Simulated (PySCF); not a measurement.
# C5H5ClN2 (SMILES Nc1cccnc1Cl): what the fields show

Input

```
{"job": {"xc": "WP04", "basis": "pcSseg-1", "solvent": "chloroform", "kind": "nmr", "pop": true}, "charge": 0, "multiplicity": 1}
N     -2.040098     0.648692    -0.198451
C     -0.757166     0.197819    -0.078129
C      0.348468     1.055604     0.021067
C      1.634294     0.531249     0.094730
C      1.802524    -0.850308     0.069265
N      0.762221    -1.678124    -0.018626
C     -0.442304    -1.183212    -0.087494
Cl    -1.777717    -2.312746    -0.187191
H     -2.775607    -0.030173    -0.050272
H     -2.239850     1.596715     0.086316
H      0.186503     2.136995     0.035239
H      2.498683     1.194340     0.171274
H      2.795660    -1.306363     0.124546
```

Command:

```sh
OMP_NUM_THREADS=1 python ens_run.py task.json out
```

Geometry: PBE0-D3(BJ)/def2-SVP.

Computed with WP04/pcSseg-1, SCF density, in a chloroform solvent model, non-relativistic in PySCF.

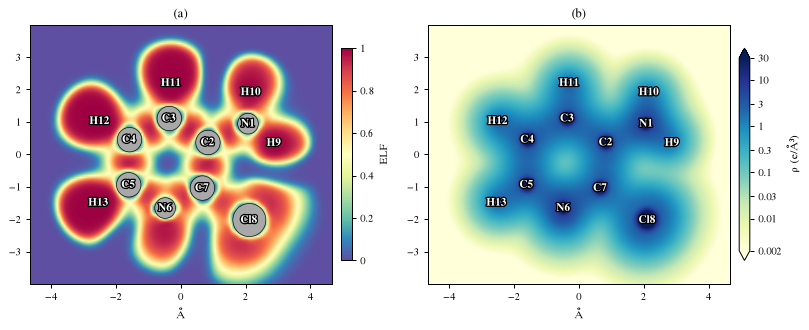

Figure 1. (a) electron localisation function; (b) total electron density on the plane of atoms C3, C2 and C7. Grey discs cover the atomic cores in the ELF map.

**What does the map show?**

- The section cuts through N, C, Cl and H sites.
- C–N (1.30 Å): ρ at the midpoint is about 2.6 e/Å³; the ELF peaks at about 0.90 between the atoms: a covalent bond.
- C–C (1.39 Å): ρ is about 2.1 e/Å³ halfway; the ELF peaks at about 0.95 between the atoms, as expected for a covalent bond.
- C–Cl (1.75 Å): ρ at the midpoint is about 1.4 e/Å³; the ELF peaks at about 0.90 between the atoms (a covalent bond).
- N–H (1.01 Å): the density is about 2.9 e/Å³ at the midpoint; the ELF climbs to about 1 towards the hydrogen, as it does in any bond to H; an ordinary covalent bond to hydrogen.
- C–N (1.37 Å): ρ is about 2.3 e/Å³ halfway; the ELF peaks at about 0.95 between the atoms: a covalent bond.
- The ELF also peaks beside Cl8 and N6, away from the bonds: lone-pair regions.

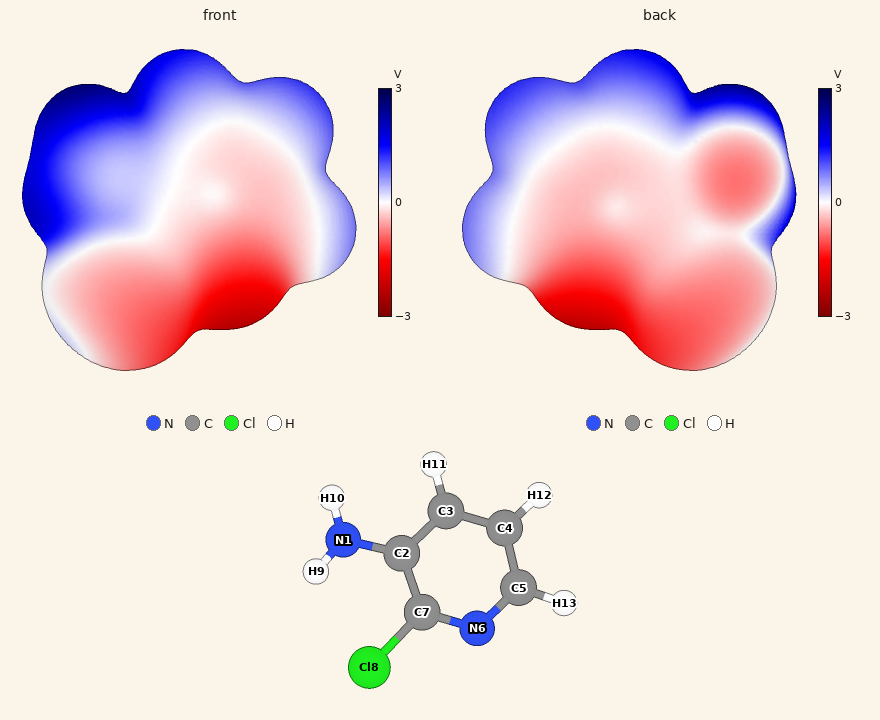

Figure 2. The molecular electrostatic potential painted on the density surface at 0.002 e/bohr³, seen from the front and from behind; the colour scale runs from red (negative) to blue (positive). The bare structure is drawn below in the same view.

**Which sites attract a positive test charge, and which a negative one?**

A positive charge is drawn to the negative regions and a negative charge to the positive ones. The most negative region (about −2.2 V) lies over N6, the most positive (about +2.6 V) over H10. Cl8 shows a σ-hole: about +0.2 V at the tip opposite its bond, against about −0.3 V on its flanks. N6 is a likely acceptor of a hydrogen bond.

Cost: the WP04/pcSseg-1 NMR shielding run behind this (13 atoms in its input) needed 70 s of wall time on one thread of Intel Xeon at 2.5 GHz, with a peak memory of 0.99 GiB. The host was shared with other jobs, which can slow a run.
